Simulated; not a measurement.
# Barriers and T(E) in SiC/AlN/HfB2

Is SiC/AlN/HfB2 a contact for electrons or for holes? The semiconductor is SiC zinc blende(111), undoped, with its far face capped by hydrogen, and the metal is HfB2 AlB2(0001), with AlN wurtzite(0001) between them (whole bilayers). After relaxation the nearest pair at the metal is B–Al at 2.67 Å, at a slant. The common net has a side of 3.114 Å, which strains the semiconductor by +0.5 %, the layer between by -0.5 % and the metal by -1.1 %, against typed lattice constants near PBE's. The first steps treat the bulk crystals alone.

Main program and level: unnamed code; PBE DFT, plane waves, PAW files, in the first sound run; inputs show where later runs differ.

### Step 1. Set-up

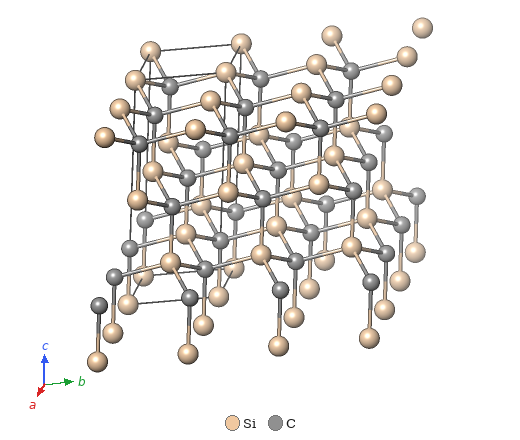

The cell as given, slightly off an axis (silicon light orange, carbon grey). 3×3×1 cells are drawn. Bonds to atoms that aren't drawn are left out. Some periodic images of atoms are drawn too.

Coordinates:

```cif
data_structure
_symmetry_space_group_name_H-M 'P 1'
_symmetry_Int_Tables_number 1
_cell_length_a 3.1140
_cell_length_b 3.1140
_cell_length_c 7.5575
_cell_angle_alpha 90.000
_cell_angle_beta 90.000
_cell_angle_gamma 120.000
_cell_volume 63.47
loop_
_atom_site_label
_atom_site_type_symbol
_atom_site_fract_x
_atom_site_fract_y
_atom_site_fract_z
_atom_site_occupancy
Si1 Si 0.00000 0.00000 0.00000 1
C2 C 0.00000 0.00000 0.25000 1
Si3 Si 0.33333 0.66667 0.33333 1
C4 C 0.33333 0.66667 0.58333 1
Si5 Si 0.66667 0.33333 0.66667 1
C6 C 0.66667 0.33333 0.91667 1
```

### Step 2. The strained electrode, 6 atoms, electrode SiC zinc blende(111)

The electrode is held to the junction's net and relaxed along the normal; its spacing is used for the ideal lead layers.

input.yaml reads:

```yaml
crystal:
  lattice:
    - [3.114, 0.0, 0.0]
    - [-1.557, 2.6968031074, 0.0]
    - [0.0, 0.0, 7.5574525718]
  atoms:
    - { symbol: Si, position: [0.0, 0.0, 0.0] }
    - { symbol: C, position: [0.0, 0.0, 0.25] }
    - { symbol: Si, position: [0.3333333333, 0.6666666667, 0.3333333333] }
    - { symbol: C, position: [0.3333333333, 0.6666666667, 0.5833333333] }
    - { symbol: Si, position: [0.6666666667, 0.3333333333, 0.6666666667] }
    - { symbol: C, position: [0.6666666667, 0.3333333333, 0.9166666667] }
kpoints:
  mp_grid: { grid: [12, 12, 4] }
scf:
  occupations: { method: fermi_dirac, width: 0.1 }
  max_iter: 150
hamiltonian:
  xc: pbe
relax:
  f_tol: 0.01
  max_steps: 40
  cell: { fix: [a, b, angles] }
```

Run with:

```sh
$ dft run input.yaml --threads 4 --pin off --max-ram 16384MiB --backend cpu --events-out ev --progress --plain --runs-dir out
```

Numbers of over 12 decimals in the logs are rounded to 6 here.

The program printed:

```text
Engine: dft, aarch64-unknown-linux-gnu
Pseudopotentials: kind: paw
Pseudopotential: Si, paw, valence charge 4, recommended cutoff 420 eV (normal), Si.paw
Pseudopotential: C, paw, valence charge 4, recommended cutoff 420 eV (normal), C.paw
Functional definition: PBE
  parameter kappa = 0.804
  parameter beta = 0.066725
  exchange = pbe_x(kappa = kappa, mu = beta*pi^2/3)
  correlation = pbe_c(beta = beta)
Crystal: 6 atoms, lattice volume = 63.466 Å³
Basis set: ecut = 420 eV, 1249 PW (Γ), exchange–correlation on 48×48×108 points (8 copies of the dense FFT grid, shifted against one another)
Bands: 18, of which v1, the nominal top of the filled ones, is band 12 counted from 1 (11 counted from 0)
Symmetry: 18 space group operations
Space group: R3m (ITA 160), of the structure as read, at distance tolerance 4.0e-5 Å
k-points: 69 of 576 (time reversal used)
Non-local potential: Si, projectors of the file, l = 0: 2, l = 1: 2, l = 2: 2
Non-local potential: C, projectors of the file, l = 0: 2, l = 1: 2, l = 2: 1
PAW form: soft (Blöchl's): semilocal exchange-correlation on the pseudo side does not see the compensation charge
PAW one-centre angular grid: Si, 110 points (default); XC on 64 Gauss nodes
PAW one-centre angular grid: C, 110 points (default); XC on 64 Gauss nodes
Initial density: superposition of atomic densities (neutral atoms: chi_scale 0, normalization atom), corrected by the library's trained network
Initial wavefunctions: pseudopotential atomic-orbital guess
Functional: x = pbe(κ = 0.804, μ = 0.219515), c = pbe(β = 0.066725)
SCF iter   1: F=—  HF=-2661.472627 eV  |F-HF|=—  |Δ(HF+E_count)|=         —  Δρ=2.44e-3  dr2=4.09e-3  ethr=1.77e-3  ⟨swp⟩=5.8  Hψ=7160  notcnv=0
preconditioner: auto → none  [insulator: Δε(μ)=1.319 eV  Ē_g=11.801 eV  σ=0.100 eV  W_gap=1.00  n_scr=4 (ndim 8)  ℏωp=22.8 eV  f_vac=0.000  D(μ)=0.00/eV (n_scr^D=0)  ε∞_Penn≈4.7]
SCF iter   2: F=—  HF=-2661.472541 eV  |F-HF|=—  |Δ(HF+E_count)|=   8.67e-5  Δρ=5.57e-4  dr2=6.20e-5  ethr=1.70e-5  ⟨swp⟩=2.3  Hψ=2600  notcnv=0
SCF iter   3: F=—  HF=-2661.472697 eV  |F-HF|=—  |Δ(HF+E_count)|=   1.57e-4  Δρ=2.59e-4  dr2=1.27e-5  ethr=2.58e-7  ⟨swp⟩=2.8  Hψ=2005  notcnv=0
iter 4 did not close the SCF: its close was put off for the readings that it lacked (scf_convergence_deferred on its scf_iter line)
SCF iter   4: F=-2661.472744 eV  HF=-2661.472744 eV  |F-HF|=1.97e-7  |Δ(HF+E_count)|=   4.65e-5  Δρ=1.38e-5  dr2=5.33e-8  ethr=5.29e-8  ⟨swp⟩=2.0  Hψ=1946  notcnv=0
iter 5 did not close the SCF: its close was put off for the readings that it lacked (scf_convergence_deferred on its scf_iter line)
SCF iter   5: F=-2661.472744 eV  HF=-2661.472744 eV  |F-HF|=8.78e-10  |Δ(HF+E_count)|=   2.24e-7  Δρ=1.49e-6  dr2=8.92e-10  ethr=2.22e-10  ⟨swp⟩=2.0  Hψ=1976  notcnv=0
SCF iter   6: F=-2661.472744 eV  HF=-2661.472744 eV  |F-HF|=2.36e-11  |Δ(HF+E_count)|=   1.03e-9  Δρ=2.15e-7  dr2=1.81e-11  ethr=3.72e-12  ⟨swp⟩=1.5  Hψ=3481  notcnv=0
SCF 1 converged in 6 iterations: F = -2661.472744 eV  dr2 = 1.81e-11
  greatest PAW one-centre occupation: 0.643 electrons in one spin orbital (limit 2), on the C atom at site 5 (counted from 0), in its partial waves of l = 0
relax step   1: F+E_penalty+E_count = -2661.47274410 eV  Δ(F+E_penalty+E_count) = +0.000e0 eV  max|allowed force component| = 8.111e-2 eV/Å  Δτ_max = 0.0000 Å  P = -1.490 GPa  Ω = 63.466 Å³  fix = [a, b, alpha, beta, gamma]  reactions: a -3.092, b -3.092 GPa  (6 SCF iters, dr2 threshold 1.00e-7 eV, accepted)
Crystal: 6 atoms, lattice volume = 63.581 Å³
Initial density: handed on by an earlier stage of this run
Initial wavefunctions: those handed on with the density
iter 1 solved again at ethr=7.98e-7 eV; its pass at ethr=3.10e-3 eV (dr2=1.91e-4 eV) is discarded
SCF iter   1: F=—  HF=-2661.473428 eV  |F-HF|=—  |Δ(HF+E_count)|=         —  Δρ=5.42e-4  dr2=2.06e-4  ethr=7.98e-7  ⟨swp⟩=2.8  Hψ=6958  notcnv=0
preconditioner: auto → none  [insulator: Δε(μ)=1.346 eV  Ē_g=11.795 eV  σ=0.100 eV  W_gap=1.00  n_scr=4 (ndim 8)  ℏωp=22.8 eV  f_vac=0.000  D(μ)=0.00/eV (n_scr^D=0)  ε∞_Penn≈4.7]
SCF iter   2: F=—  HF=-2661.473380 eV  |F-HF|=—  |Δ(HF+E_count)|=   4.77e-5  Δρ=1.33e-4  dr2=8.59e-6  ethr=7.98e-7  ⟨swp⟩=2.0  Hψ=1884  notcnv=0
iter 3 did not close the SCF: its close was put off for the readings that it lacked (scf_convergence_deferred on its scf_iter line)
SCF iter   3: F=-2661.473378 eV  HF=-2661.473378 eV  |F-HF|=1.40e-9  |Δ(HF+E_count)|=   2.22e-6  Δρ=3.66e-5  dr2=4.41e-7  ethr=3.58e-8  ⟨swp⟩=2.5  Hψ=2113  notcnv=0
iter 4 did not close the SCF: its close was put off for the readings that it lacked (scf_convergence_deferred on its scf_iter line)
SCF iter   4: F=-2661.473378 eV  HF=-2661.473378 eV  |F-HF|=7.88e-9  |Δ(HF+E_count)|=   3.23e-8  Δρ=6.13e-6  dr2=9.57e-9  ethr=1.84e-9  ⟨swp⟩=2.0  Hψ=2070  notcnv=0
iter 5 did not close the SCF: its close was put off for the readings that it lacked (scf_convergence_deferred on its scf_iter line)
SCF iter   5: F=-2661.473378 eV  HF=-2661.473378 eV  |F-HF|=2.07e-10  |Δ(HF+E_count)|=   8.50e-9  Δρ=7.47e-7  dr2=1.90e-10  ethr=3.99e-11  ⟨swp⟩=2.8  Hψ=2187  notcnv=0
SCF iter   6: F=-2661.473378 eV  HF=-2661.473378 eV  |F-HF|=5.00e-12  |Δ(HF+E_count)|=  2.42e-10  Δρ=1.19e-7  dr2=3.99e-12  ethr=1.00e-12  ⟨swp⟩=1.0  Hψ=3563  notcnv=0
SCF 2 converged in 6 iterations: F = -2661.473378 eV  dr2 = 3.99e-12
  greatest PAW one-centre occupation: 0.642 electrons in one spin orbital (limit 2), on the C atom at site 5 (counted from 0), in its partial waves of l = 0
relax step   2: F+E_penalty+E_count = -2661.47337789 eV  Δ(F+E_penalty+E_count) = -6.338e-4 eV  max|allowed force component| = 6.570e-2 eV/Å  Δτ_max = 0.0001 Å  P = -1.877 GPa  Ω = 63.581 Å³  energy of the carried Pulay correction = -2.028e-4 eV  fix = [a, b, alpha, beta, gamma]  reactions: a -3.158, b -3.158 GPa  (6 SCF iters, dr2 threshold 6.00e-7 eV, accepted)
Crystal: 6 atoms, lattice volume = 63.641 Å³
iter 1 solved again at ethr=4.27e-7 eV; its pass at ethr=3.10e-3 eV (dr2=1.03e-4 eV) is discarded
SCF iter   1: F=—  HF=-2661.473674 eV  |F-HF|=—  |Δ(HF+E_count)|=         —  Δρ=4.32e-4  dr2=1.16e-4  ethr=4.27e-7  ⟨swp⟩=2.8  Hψ=6821  notcnv=0
preconditioner: auto → none  [insulator: Δε(μ)=1.343 eV  Ē_g=11.789 eV  σ=0.100 eV  W_gap=1.00  n_scr=4 (ndim 8)  ℏωp=22.8 eV  f_vac=0.000  D(μ)=0.00/eV (n_scr^D=0)  ε∞_Penn≈4.7]
SCF iter   2: F=—  HF=-2661.473655 eV  |F-HF|=—  |Δ(HF+E_count)|=   1.88e-5  Δρ=1.19e-4  dr2=6.32e-6  ethr=4.27e-7  ⟨swp⟩=2.4  Hψ=1943  notcnv=0
iter 3 did not close the SCF: its close was put off for the readings that it lacked (scf_convergence_deferred on its scf_iter line)
SCF iter   3: F=-2661.473653 eV  HF=-2661.473653 eV  |F-HF|=8.95e-9  |Δ(HF+E_count)|=   2.05e-6  Δρ=2.68e-5  dr2=2.13e-7  ethr=2.64e-8  ⟨swp⟩=2.6  Hψ=2022  notcnv=0
iter 4 did not close the SCF: its close was put off for the readings that it lacked (scf_convergence_deferred on its scf_iter line)
SCF iter   4: F=-2661.473653 eV  HF=-2661.473653 eV  |F-HF|=1.13e-9  |Δ(HF+E_count)|=   5.75e-9  Δρ=5.27e-6  dr2=8.39e-9  ethr=8.88e-10  ⟨swp⟩=2.1  Hψ=2053  notcnv=0
iter 5 did not close the SCF: its close was put off for the readings that it lacked (scf_convergence_deferred on its scf_iter line)
SCF iter   5: F=-2661.473653 eV  HF=-2661.473653 eV  |F-HF|=8.59e-11  |Δ(HF+E_count)|=   2.02e-9  Δρ=5.14e-7  dr2=8.65e-11  ethr=3.49e-11  ⟨swp⟩=2.2  Hψ=2081  notcnv=0
SCF iter   6: F=-2661.473653 eV  HF=-2661.473653 eV  |F-HF|=3.18e-12  |Δ(HF+E_count)|=  9.64e-11  Δρ=9.12e-8  dr2=2.14e-12  ethr=1.00e-12  ⟨swp⟩=1.0  Hψ=3529  notcnv=0
SCF 3 converged in 6 iterations: F = -2661.473653 eV  dr2 = 2.14e-12
relax step   3: F+E_penalty+E_count = -2661.47365343 eV  Δ(F+E_penalty+E_count) = -2.755e-4 eV  max|allowed force component| = 2.144e-2 eV/Å  Δτ_max = 0.0010 Å  P = -2.082 GPa  Ω = 63.641 Å³  energy of the carried Pulay correction = -3.082e-4 eV  fix = [a, b, alpha, beta, gamma]  reactions: a -3.133, b -3.133 GPa  (6 SCF iters, dr2 threshold 6.00e-7 eV, accepted)
[...]
relax step   4: F+E_penalty+E_count = -2661.47369797 eV  Δ(F+E_penalty+E_count) = -4.454e-5 eV  max|allowed force component| = 1.603e-3 eV/Å  Δτ_max = 0.0005 Å  P = -2.072 GPa  Ω = 63.637 Å³  energy of the carried Pulay correction = -3.017e-4 eV  fix = [a, b, alpha, beta, gamma]  reactions: a -3.098, b -3.098 GPa  (6 SCF iters, dr2 threshold 2.87e-8 eV, accepted)
Initial wavefunctions: pseudopotential atomic-orbital guess (no wavefunctions were taken with the density)
iter 1 solved again at ethr=7.72e-8 eV; its pass at ethr=3.10e-3 eV (dr2=1.85e-5 eV) is discarded
SCF iter   1: F=—  HF=-2661.473994 eV  |F-HF|=—  |Δ(HF+E_count)|=         —  Δρ=1.52e-5  dr2=2.58e-8  ethr=7.72e-8  ⟨swp⟩=3.0  Hψ=10489  notcnv=0
preconditioner: auto → none  [insulator: Δε(μ)=1.342 eV  Ē_g=11.790 eV  σ=0.100 eV  W_gap=1.00  n_scr=4 (ndim 8)  ℏωp=22.8 eV  f_vac=0.000  D(μ)=0.00/eV (n_scr^D=0)  ε∞_Penn≈4.7]
SCF iter   2: F=—  HF=-2661.474020 eV  |F-HF|=—  |Δ(HF+E_count)|=   2.63e-5  Δρ=7.38e-6  dr2=5.39e-9  ethr=1.07e-10  ⟨swp⟩=2.7  Hψ=2395  notcnv=0
SCF iter   3: F=—  HF=-2661.474020 eV  |F-HF|=—  |Δ(HF+E_count)|=   1.20e-8  Δρ=3.41e-6  dr2=9.78e-10  ethr=2.25e-11  ⟨swp⟩=2.0  Hψ=2037  notcnv=0
iter 4 did not close the SCF: its close was put off for the readings that it lacked (scf_convergence_deferred on its scf_iter line)
SCF iter   4: F=-2661.474020 eV  HF=-2661.474020 eV  |F-HF|=8.46e-11  |Δ(HF+E_count)|=   3.47e-9  Δρ=5.15e-7  dr2=2.04e-11  ethr=4.07e-12  ⟨swp⟩=2.5  Hψ=2035  notcnv=0
iter 5 did not close the SCF: its close was put off for the readings that it lacked (scf_convergence_deferred on its scf_iter line)
SCF iter   5: F=-2661.474020 eV  HF=-2661.474020 eV  |F-HF|=4.55e-13  |Δ(HF+E_count)|=  8.78e-11  Δρ=7.82e-8  dr2=1.40e-12  ethr=1.00e-12  ⟨swp⟩=1.0  Hψ=1242  notcnv=0
iter 6 did not close the SCF: its close was put off for the readings that it lacked (scf_convergence_deferred on its scf_iter line)
SCF iter   6: F=-2661.474020 eV  HF=-2661.474020 eV  |F-HF|=1.82e-12  |Δ(HF+E_count)|=  1.36e-12  Δρ=2.93e-8  dr2=2.49e-13  ethr=1.00e-12  ⟨swp⟩=1.0  Hψ=1242  notcnv=0
iter 7 did not close the SCF: its close was put off for the readings that it lacked (scf_convergence_deferred on its scf_iter line)
SCF iter   7: F=-2661.474020 eV  HF=-2661.474020 eV  |F-HF|=4.55e-13  |Δ(HF+E_count)|=  9.09e-13  Δρ=6.45e-9  dr2=1.26e-14  ethr=1.00e-12  ⟨swp⟩=1.0  Hψ=1242  notcnv=0
SCF iter   8: F=-2661.474020 eV  HF=-2661.474020 eV  |F-HF|=1.82e-12  |Δ(HF+E_count)|=  1.82e-12  Δρ=1.08e-9  dr2=3.07e-16  ethr=1.00e-12  ⟨swp⟩=1.1  Hψ=2769  notcnv=0
SCF 5 converged in 8 iterations: F = -2661.474020 eV  dr2 = 3.07e-16
relax step   5: F+E_penalty+E_count = -2661.47402017 eV  Δ(F+E_penalty+E_count) = -3.222e-4 eV  max|allowed force component| = 1.612e-3 eV/Å  Δτ_max = 0.0000 Å  P = -2.064 GPa  Ω = 63.637 Å³  fix = [a, b, alpha, beta, gamma]  reactions: a -3.093, b -3.093 GPa  stress off target by 5.15e-3 GPa on what of the cell is left free  SCF on the basis re-selected at this cell (its energy is not comparable with the rows above)  (8 SCF iters)
basis re-selected at this cell: Δ(F+E_penalty+E_count) = -3.222e-4 eV, ΔP = +0.008 GPa vs the last step (what re-selecting the basis moved, of the pressure what is left beyond the Pulay correction that the steps carried, after the strain that the cell walked since its last selection, with what the two solves' SCF thresholds leave and, on support functions, any second-order correction that the steps lacked; it is no m [...]
SCF converged after 8 iterations
Free energy (F): -2661.474020 eV
Harris-Foulkes:  -2661.474020 eV  (|F-HF|=1.82e-12)
Internal energy: -2661.473967 eV  (E = F + TS)
E sigma→0 (E₀):  -2661.473993 eV
Entropy (-TS):   -0.000053 eV (-0.009 meV/atom)
Fermi energy:    9.954075 eV
--- Per-component energies (eV) ---
  E_band       = 80.183205
  E_kinetic    = 403.164619
  E_local      = -317.768340  (includes V_loc(G=0)·N_el)
  E_nonlocal   = 154.636015
  E_hartree    = 96.906687
  E_xc         = -315.184671
  E_vxc        = -326.383681  (∫ρ·V_xc dr)
  E_paw        = -1835.924869  (= ΣΔE_a)
  E_vpaw       = -27.278816  (= ΣTr[D̂ρ^β])
  E_aug_tail   = 0.000035  (compensation charges beyond the density's cutoff)
  E_ewald      = -847.303443
  E_smearing   = -0.000053  (= −TS)
  E_closure    = 0.000000  (closes the sum)
  Σ components = -2661.474020   (vs F -2661.474020, Δ=0.00e0)
--- Forces (eV/Å), atoms counted from 1 ---
  atom   1  Si    -0.00000000     0.00000000    -0.00161184
  atom   2  C     -0.00000000    -0.00000000     0.00161188
  atom   3  Si    -0.00000000     0.00000000    -0.00161184
  atom   4  C     -0.00000000    -0.00000000     0.00161188
  atom   5  Si    -0.00000000     0.00000000    -0.00161184
  atom   6  C     -0.00000000    -0.00000000     0.00161188
  max |Σ_I F_I| component: 1.04e-7 eV/Å
--- Stress (GPa, compression-positive) ---
       -3.093320      -0.000000       0.000000
       -0.000000      -3.093320       0.000000
        0.000000       0.000000      -0.005147
  P = ⅓ Tr σ = -2.0639 GPa (-20.639 kbar)
--- Relaxed structure (4 steps of the walk, 4 accepted, 1 SCFs on fresh bases) ---
  F+E_penalty+E_count = -2661.47402017 eV   max|allowed force component| = 1.612e-3 eV/Å   (the final SCF, on the basis selected at the relaxed cell)
  cell:  # Å, volume = 63.6375 Å³
    - [3.114000, 0, 0]
    - [-1.557000, 2.696803, 0]
    - [0, 0, 7.577832]
  atoms:
    - { symbol: Si, position: [0, 0, -0.000192057] }
    - { symbol: C, position: [0, 0, 0.250192] }
    - { symbol: Si, position: [0.333333, 0.666667, 0.333141] }
    - { symbol: C, position: [0.333333, 0.666667, 0.583525] }
    - { symbol: Si, position: [0.666667, 0.333333, 0.666475] }
    - { symbol: C, position: [0.666667, 0.333333, 0.916859] }
```

The job ended after 9.2 s (4 threads of Arm Neoverse V1, shared host; peak memory 0.43 GiB).

Step by step:

```tsv
step	energy less that of the first step (eV)	largest force component (eV/Å)	pressure (GPa)	volume (Å³)
1	0.0000	0.0811	-1.49	63.47
2	-0.0006	0.0657	-1.88	63.58
3	-0.0009	0.0214	-2.08	63.64
4	-0.0010	0.0016	-2.07	63.64
5*	-0.0013	0.0016	-2.06	63.64
```

Relaxation steps marked * repeat the geometry before them on a plane-wave basis chosen anew for their cell, so energy and pressure can jump there.

Forces are held to the 18 operations that the run works with; a distortion that breaks them can't arise in this run.

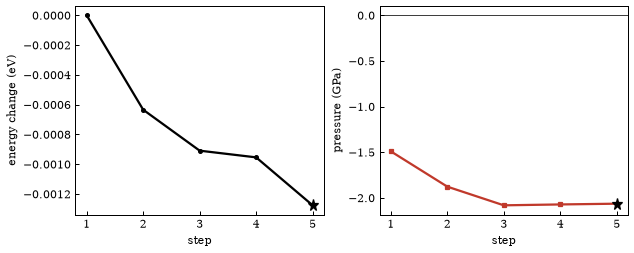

Energy and pressure along the relaxation. Stars mark steps on a basis chosen anew.

```tsv
conventional cell, symmetrised	before	after	change
a (Å)	3.114	3.114	+0.0 %
b (Å)	3.114	3.114	+0.0 %
c (Å)	7.557	7.578	+0.3 %
volume (Å³/atom)	10.58	10.61	+0.3 %
```

Final coordinates:

```xyz
6
Lattice="3.1140 0.0000 0.0000 -1.5570 2.6968 0.0000 0.0000 0.0000 7.5778" Properties=species:S:1:pos:R:3 pbc="T T T"
Si    0.0000    0.0000   -0.0015
C     0.0000    0.0000    1.8959
Si    0.0000    1.7979    2.5245
C     0.0000    1.7979    4.4219
Si    1.5570    0.8989    5.0504
C     1.5570    0.8989    6.9478
```

This step gave:

```yaml
free_energy: -2661.4740 eV
fermi_energy: 9.954 eV
pressure: -2.064 GPa
```

The relaxation ends with a largest force component of 0.0016 eV/Å.

(Continued in part 2 of 5.)

[Logs are printed without paths, hosts, clocks, repeated set-up lines and the standing remarks that a program may print on its own settings, such as how far it seeks lower states.]

[Hosts, paths, dates, database ids (printed as entryN), source tags and the programs' standing remarks are cut or masked in the printed files.]
